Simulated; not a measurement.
Run report: Ta2Ni3Si, single-point calculation

System: Ta2Ni3Si (P6/mmm, 6 atoms in the cell).
Method: DFT, PBE, plane waves, PAW, no spin polarisation.

The structure was made by a generator, so it may or may not be a known phase.

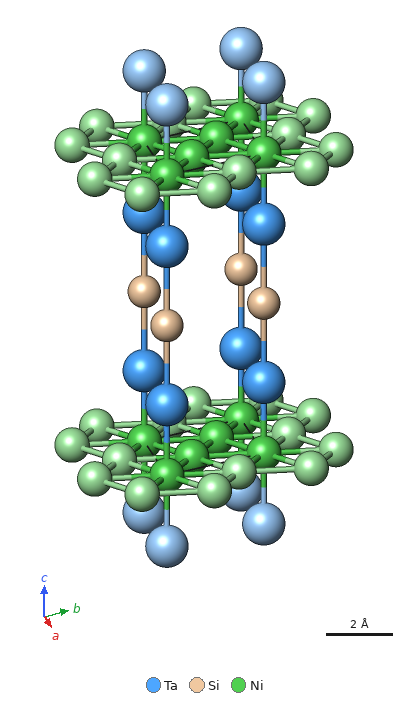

The input geometry (ball-and-stick view of the cell of the calculation, seen slightly off an axis; neighbours outside the cell are drawn fainter).

### Input
```yaml
crystal:
  lattice:
    - [3.8791620673, 0.0, 0.0]
    - [-1.9395810337, 3.3594528957, 0.0]
    - [0.0, 0.0, 9.5177597644]
  atoms:
    - { symbol: Ta, position: [0.0, 0.0, 0.2360573564] }
    - { symbol: Ta, position: [0.0, 0.0, 0.7639426436] }
    - { symbol: Si, position: [0.0, 0.0, 0.5] }
    - { symbol: Ni, position: [0.3333333333, 0.6666666667, 0.0] }
    - { symbol: Ni, position: [0.6666666667, 0.3333333333, 0.0] }
    - { symbol: Ni, position: [0.0, 0.0, 0.0] }
kpoints:
  mp_grid: { grid: [12, 12, 4] }
hamiltonian:
  xc: pbe
scf:
  occupations: { method: gaussian, width: 0.1 }
output:
  forces: true
  eigenvalues: true
  stress: true
accuracy: high
```

Hardware: 1 thread of Intel Xeon @ 2.50GHz (Skylake/Cascade Lake), 32 GiB of memory available, shared host.

Launched with:
```bash
dft run input.yaml --threads 1 --pin off --max-ram 2560MiB --backend cpu --events-out ev --progress --plain --runs-dir out
```

### Output
```
Engine: dft, x86_64-unknown-linux-gnu
Pseudopotentials: kind: paw
Pseudopotential: Ta, paw, valence charge 13, recommended cutoff 420 eV (normal), Ta.paw
Pseudopotential: Si, paw, valence charge 4, recommended cutoff 420 eV (normal), Si.paw
Pseudopotential: Ni, paw, valence charge 18, recommended cutoff 420 eV (normal), Ni.paw
Functional definition: PBE
  parameter kappa = 0.804
  parameter beta = 0.06672455060314922
  exchange = pbe_x(kappa = kappa, mu = beta*pi^2/3)
  correlation = pbe_c(beta = beta)
Crystal: 6 atoms, lattice volume = 124.034 Å³
Basis set: ecut = 420 eV, 2515 PW (Γ), exchange–correlation on 60×60×144 points (8 copies of the dense FFT grid, shifted against one another)
Bands: 51, of which v1, the nominal top of the filled ones, is band 42 counted from 1 (41 counted from 0)
Symmetry: 24 space group operations
Space group: P6/mmm (ITA 191), of the structure as read, at distance tolerance 5.0e-5 Å
k-points: 57 of 576
Non-local potential: Ta, projectors of the file, l = 0: 3, l = 1: 2, l = 2: 2, l = 3: 1
Non-local potential: Si, projectors of the file, l = 0: 2, l = 1: 2, l = 2: 2
Non-local potential: Ni, projectors of the file, l = 0: 3, l = 1: 2, l = 2: 3, l = 3: 1
PAW form: soft (Blöchl's): semilocal exchange-correlation on the pseudo side does not see the compensation charge
PAW one-centre angular grid: Ta, 590 points (default); XC on 64 Gauss nodes
PAW one-centre angular grid: Si, 110 points (default); XC on 64 Gauss nodes
PAW one-centre angular grid: Ni, 590 points (default); XC on 64 Gauss nodes
Initial density: superposition of atomic densities (neutral atoms: chi_scale 0, normalization atom), corrected by the library's trained network
Initial wavefunctions: pseudopotential atomic-orbital guess
Functional: x = pbe(κ = 0.804, μ = 0.2195149727645171), c = pbe(β = 0.06672455060314922)
SCF iter   1: F=—  HF=-38011.421718 eV  |F-HF|=—  |Δ(HF+E_count)|=         —  Δρ=2.89e-2  dr2=2.17e0  ethr=1.77e-3  ⟨swp⟩=5.7  Hψ=10546  notcnv=0
preconditioner: auto → Kerker (q_TF=auto, 2.557 Å⁻¹)  [metal: Δε(μ)=0.003 eV  Ē_g=4.190 eV  σ=0.100 eV  W_gap=0.02  n_scr=36 (ndim 8)  ℏωp=22.1 eV  f_vac=0.005  D(μ)=10.74/eV (n_scr^D=136)]
SCF iter   2: F=—  HF=-38011.359559 eV  |F-HF|=—  |Δ(HF+E_count)|=   6.22e-2  Δρ=7.75e-3  dr2=3.19e-1  ethr=1.77e-3  ⟨swp⟩=1.3  Hψ=3381  notcnv=0
SCF iter   3: F=—  HF=-38011.345362 eV  |F-HF|=—  |Δ(HF+E_count)|=   1.42e-2  Δρ=3.65e-3  dr2=6.68e-2  ethr=3.79e-4  ⟨swp⟩=1.4  Hψ=2851  notcnv=0  defer=10
SCF iter   4: F=—  HF=-38011.343084 eV  |F-HF|=—  |Δ(HF+E_count)|=   2.28e-3  Δρ=8.70e-4  dr2=1.76e-3  ethr=7.95e-5  ⟨swp⟩=1.1  Hψ=2824  notcnv=0  defer=10
SCF iter   5: F=—  HF=-38011.343000 eV  |F-HF|=—  |Δ(HF+E_count)|=   8.41e-5  Δρ=4.27e-4  dr2=2.95e-4  ethr=2.10e-6  ⟨swp⟩=2.0  Hψ=3722  notcnv=0  defer=10
SCF iter   6: F=—  HF=-38011.342990 eV  |F-HF|=—  |Δ(HF+E_count)|=   9.41e-6  Δρ=2.41e-4  dr2=7.20e-5  ethr=3.51e-7  ⟨swp⟩=2.0  Hψ=4111  notcnv=0  defer=10
SCF iter   7: F=—  HF=-38011.342977 eV  |F-HF|=—  |Δ(HF+E_count)|=   1.36e-5  Δρ=1.41e-4  dr2=2.17e-5  ethr=8.57e-8  ⟨swp⟩=2.1  Hψ=3936  notcnv=0  defer=24
SCF iter   8: F=—  HF=-38011.342977 eV  |F-HF|=—  |Δ(HF+E_count)|=   1.12e-7  Δρ=2.30e-5  dr2=7.25e-7  ethr=2.58e-8  ⟨swp⟩=1.0  Hψ=2831  notcnv=0  defer=24
SCF iter   9: F=—  HF=-38011.342977 eV  |F-HF|=—  |Δ(HF+E_count)|=   1.18e-7  Δρ=1.04e-5  dr2=3.08e-7  ethr=1.19e-10  ⟨swp⟩=10.0  Hψ=13467  notcnv=0
SCF iter  10: F=—  HF=-38011.342977 eV  |F-HF|=—  |Δ(HF+E_count)|=   1.37e-9  Δρ=6.54e-6  dr2=1.38e-7  ethr=3.67e-10  ⟨swp⟩=1.2  Hψ=2848  notcnv=0
iter 11 met the thresholds in force, and the SCF goes on for the forces or the stress (scf.convergence.dr2_threshold)
SCF iter  11: F=-38011.342977 eV  HF=-38011.342977 eV  |F-HF|=2.34e-9  |Δ(HF+E_count)|=   3.61e-9  Δρ=1.71e-6  dr2=3.80e-9  ethr=1.19e-10  ⟨swp⟩=4.0  Hψ=8869  notcnv=0
SCF iter  12: F=—  HF=-38011.342977 eV  |F-HF|=—  |Δ(HF+E_count)|=  2.18e-10  Δρ=6.82e-7  dr2=5.50e-10  ethr=4.53e-12  ⟨swp⟩=2.1  Hψ=4165  notcnv=0
SCF iter  13: F=—  HF=-38011.342977 eV  |F-HF|=—  |Δ(HF+E_count)|=    0.00e0  Δρ=4.32e-7  dr2=2.62e-10  ethr=1.00e-12  ⟨swp⟩=4.3  Hψ=10472  notcnv=0
SCF iter  14: F=-38011.342977 eV  HF=-38011.342977 eV  |F-HF|=1.46e-11  |Δ(HF+E_count)|=    0.00e0  Δρ=1.04e-7  dr2=1.89e-11  ethr=1.00e-12  ⟨swp⟩=3.0  Hψ=10534  notcnv=0
SCF 1 converged in 14 iterations: F = -38011.342977 eV  dr2 = 1.89e-11
  greatest PAW one-centre occupation: 1.001 electrons in one spin orbital (limit 2), on the Ni atom at site 5 (counted from 0), in its partial waves of l = 1
```

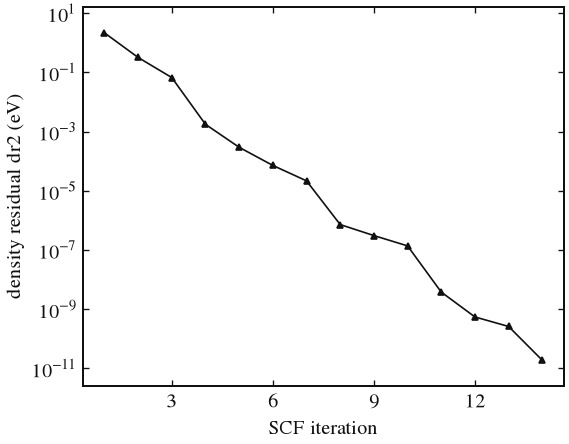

Convergence of the self-consistent field: density residual dr2 against the SCF iteration. The residual falls at every step.

```
SCF converged after 14 iterations
Free energy (F): -38011.342977 eV
Harris-Foulkes:  -38011.342977 eV  (|F-HF|=1.46e-11)
Internal energy: -38011.286346 eV  (E = F + TS)
E sigma→0 (E₀):  -38011.314661 eV
Entropy (-TS):   -0.056631 eV (-9.438 meV/atom)
Fermi energy:    10.442267 eV
--- Per-component energies (eV) ---
  E_band       = -1721.528754
  E_kinetic    = 1608.208921
  E_local      = -31652.008767  (includes V_loc(G=0)·N_el)
  E_nonlocal   = 1955.314813
  E_hartree    = 14466.582001
  E_xc         = -739.679035
  E_vxc        = -773.622564  (∫ρ·V_xc dr)
  E_paw        = -22188.157787  (= ΣΔE_a)
  E_vpaw       = -1792.586266  (= ΣTr[D̂ρ^β])
  E_aug_tail   = 0.001855  (compensation charges beyond the density's cutoff)
  E_ewald      = -1461.548347
  E_smearing   = -0.056631  (= −TS)
  E_closure    = -0.000000  (closes the sum)
  Σ components = -38011.342977   (vs F -38011.342977, Δ=0.00e0)
--- Forces (eV/Å), atoms counted from 1 ---
  atom   1  Ta     0.00000000     0.00000000     0.00015489
  atom   2  Ta     0.00000000     0.00000000    -0.00015489
  atom   3  Si     0.00000000     0.00000000     0.00000000
  atom   4  Ni    -0.00000000     0.00000000     0.00000000
  atom   5  Ni     0.00000000    -0.00000000     0.00000000
  atom   6  Ni     0.00000000     0.00000000     0.00000000
  max |Σ_I F_I| component: 1.39e-17 eV/Å
--- Stress (GPa, compression-positive) ---
        0.007405       0.000000       0.000000
        0.000000       0.007405       0.000000
        0.000000       0.000000      -0.005547
  P = ⅓ Tr σ = 0.0031 GPa (0.031 kbar)
--- Band table (eV; the first three rows and the last of 57) ---
  k-point 0: bands = ["-93.7680", "-92.9597", "-92.8978", "-58.5508", "-58.5449", "-54.3771", "-54.1205", "-54.1205", "-53.6112", "-53.6112", "-53.3418", "-53.3418", "-53.0380", "-52.9857", "-24.9891", "-24.9891", "-24.9882", "-24.9882", "-24.8935", "-24.8567", "1.9685", "3.0673", "5.5386", "6.3090", "6.6463", "6.6463", "7.0766", "7.0766", "7.0869", "7.1963", "7.1963", "7.8543", "7.8543", "7.9875", "7.9875", "8.4640", "9.4517", "9.8073", "9.8073", "9.9814", "10.6348", "10.6930", "10.6930", "10.8186", "10.8186", "10.9208", "10.9208", "11.9763", "11.9763", "14.2122", "14.2122"]
  k-point 1: bands = ["-93.7680", "-92.9597", "-92.8978", "-58.5508", "-58.5448", "-54.3771", "-54.1205", "-54.1205", "-53.6112", "-53.6112", "-53.3417", "-53.3417", "-53.0380", "-52.9856", "-24.9891", "-24.9891", "-24.9882", "-24.9882", "-24.8926", "-24.8576", "2.0744", "2.8761", "5.5983", "6.4169", "6.6434", "6.6434", "7.0767", "7.0767", "7.0943", "7.1982", "7.1982", "7.8541", "7.8541", "7.9875", "7.9875", "8.4530", "9.4518", "9.8072", "9.8072", "10.0194", "10.3870", "10.7036", "10.7036", "10.9094", "10.9094", "10.9434", "10.9434", "11.7310", "11.7310", "14.4549", "14.4549"]
  k-point 2: bands = ["-93.7680", "-92.9597", "-92.8978", "-58.5508", "-58.5448", "-54.3771", "-54.1205", "-54.1205", "-53.6112", "-53.6112", "-53.3417", "-53.3417", "-53.0380", "-52.9856", "-24.9891", "-24.9891", "-24.9882", "-24.9882", "-24.8916", "-24.8586", "2.2583", "2.6153", "5.6432", "6.5350", "6.6406", "6.6406", "7.0768", "7.0768", "7.1022", "7.2002", "7.2002", "7.8538", "7.8538", "7.9875", "7.9875", "8.4614", "9.4518", "9.8071", "9.8071", "9.9480", "10.2456", "10.7154", "10.7154", "10.8968", "10.8968", "11.2851", "11.2851", "11.2877", "11.2877", "14.6974", "14.6974"]
  k-point 56: bands = ["-93.7656", "-92.9300", "-92.9300", "-58.5496", "-58.5437", "-54.3761", "-54.1171", "-54.1171", "-53.6385", "-53.4618", "-53.4618", "-53.3510", "-53.0124", "-53.0124", "-25.0167", "-25.0167", "-25.0158", "-25.0158", "-24.8859", "-24.8535", "4.0131", "5.1252", "5.3329", "5.3329", "6.0051", "6.0051", "6.0398", "7.0834", "7.5853", "7.5853", "8.3715", "8.6861", "8.6861", "8.7172", "8.7172", "9.2657", "9.2657", "9.7045", "9.7416", "9.7416", "9.9730", "10.0191", "10.3334", "10.3334", "10.4400", "10.4400", "11.6445", "12.3770", "12.6158", "12.6158", "12.7686"]
```

### Results in brief

```json
{"quantity": "outcome", "value": "converged"}
{"quantity": "space group (tolerance 0.01 Å)", "value": "P6/mmm (191)"}
{"quantity": "electrons treated", "value": "84"}
{"quantity": "free energy", "value": "−38011.3430 eV"}
{"quantity": "Fermi energy", "value": "10.442 eV"}
{"quantity": "gap on the k-point mesh", "value": "none (metallic)"}
{"quantity": "pressure", "value": "0.00 GPa"}
{"quantity": "largest force (length of the vector)", "value": "under 0.001 eV/Å"}
{"quantity": "wall time", "value": "33 s"}
{"quantity": "peak memory", "value": "0.63 GiB"}
```

Settings chosen away from the usual ones: accuracy set to high; basis.ecutwfc removed. The run has no spin polarisation, so a magnetic state may lie lower. Spin–orbit coupling is left out, which matters for Ta.
